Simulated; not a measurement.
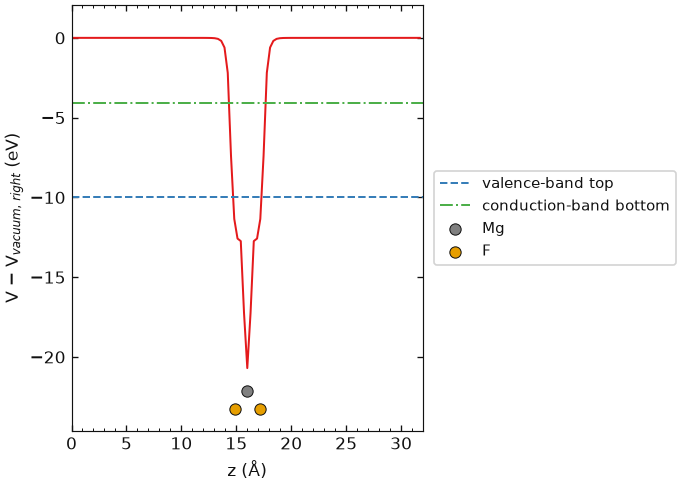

Simulated data, not a measurement (program: the program).

Plane-averaged electrostatic potential energy of an electron across the slab; circles at the bottom mark the heights of the atoms (positions after relaxation).

Input of the run:

```
crystal:
  lattice:
    - [2.54777096, 0.0, 0.0]
    - [-1.27388548, 2.2064343744, 0.0]
    - [0.0, 0.0, 32.0]
  atoms:
    - { symbol: Mg, position: [0.0, 0.0, 0.5] }
    - { symbol: F, position: [0.3333333333, 0.6666666667, 0.5373734828] }
    - { symbol: F, position: [0.3333333333, 0.6666666667, 0.4626265172] }
  periodic: [true, true, false]
basis:
  ecutwfc: 420
kpoints:
  mp_grid: { grid: [12, 12, 1] }
hamiltonian:
  xc: pbe
  dispersion: d3bj
scf:
  occupations: { method: gaussian, width: 0.02 }
output:
  forces: true
  stress: true
  eigenvalues: true
relax:
  adjacent_minimum: "off"
  f_tol: 0.005
  max_steps: 80
  cell: { stress_2d_tol: 0.02 }
```

### What are the ionisation potential and the electron affinity of the slab?

From the vacuum level at the right face the ionisation potential is 9.96 eV and the electron affinity 4.08 eV; the left face gives the same. The slab's gap, their difference before rounding, is 5.88 eV. The two vacuum levels agree, so the slab has no net dipole along its normal.

### How thick are slab and vacuum?

The outermost atoms are 2.3 Å apart, which leaves 29.7 Å of vacuum in a cell 32.0 Å high.

The PBE+D3(BJ) cell relaxation behind this (3 atoms in its input) took 96 s of wall time on one thread (processor not recorded). The program was a development build.
